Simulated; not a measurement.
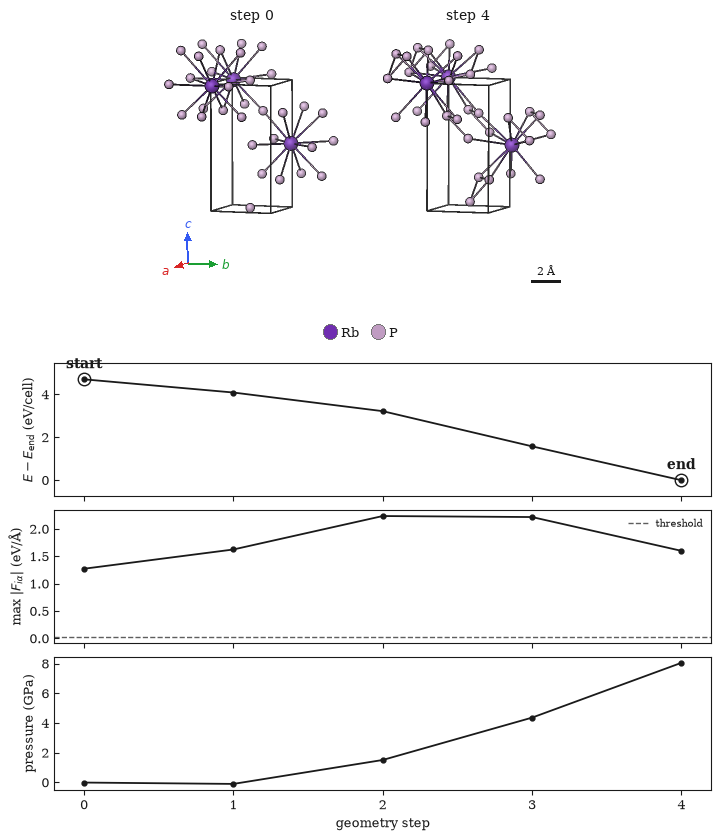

First and last geometry of a relaxation of solid RbP3 (a generated structure, set up in P1) (coarse preliminary run), with the history of the run. The picture is a ball-and-stick view of the cell of the calculation, seen slightly off an axis.

Theory: DFT PBE, scalar-relativistic, plane waves, PAW. Settings: plane-wave cutoff 420 eV; k-point mesh 6 × 6 × 4; occupations gaussian; smearing width 0.2 eV; no spin polarisation; cell and atoms relaxed; force threshold 0.025 eV/Å; at most 60 steps.

Did the run converge, and what did it change?

The run was cut off at its time limit before the relaxation converged, so the last structure is only a point on the way. The energy falls by 4.705 eV per cell of the calculation in 4 geometry steps. The largest force component goes from 1.3 to 1.6 eV/Å. The pressure goes from −0.01 to 8.06 GPa. The atom that moves furthest relative to the cell is a P atom (0.68 Å roughly along [1 3 −1]). Largest moves by element: P 0.68 Å, Rb 0.32 Å. The volume changes by +0.9 %, with a 4.386 → 4.308 Å (−1.8 %), b 4.379 → 4.493 Å (+2.6 %), c 8.839 → 8.851 Å (+0.1 %), α 90.0° → 89.5°, γ 89.7° → 90.5°. Some distances before and after: P–P 3.158 → 2.171 Å, P–P 3.140 → 2.258 Å, P–P 2.892 → 2.094 Å, P–P 3.116 → 2.464 Å. New near contacts form: P–P (2.89 → 2.09 Å), P–P (2.89 → 2.10 Å). Bond angles that change, for instance: Rb–P–Rb 173.9° → 150.1°, Rb–P–Rb 173.4° → 151.4°, Rb–P–Rb 176.6° → 157.1°. The space group stays P1 (No. 1).

Cost: the PBE cell relaxation behind this (8 atoms in its input) was stopped at its time limit after 3.8 min of wall time on one thread of Arm Neoverse V1, with a peak memory of 0.56 GiB. Launch command: `dft run input.yaml --threads 1 --pin off --max-ram 2048MiB --backend cpu --events-out ev --progress --plain --runs-dir out`. The host was shared, and the program was a development build.
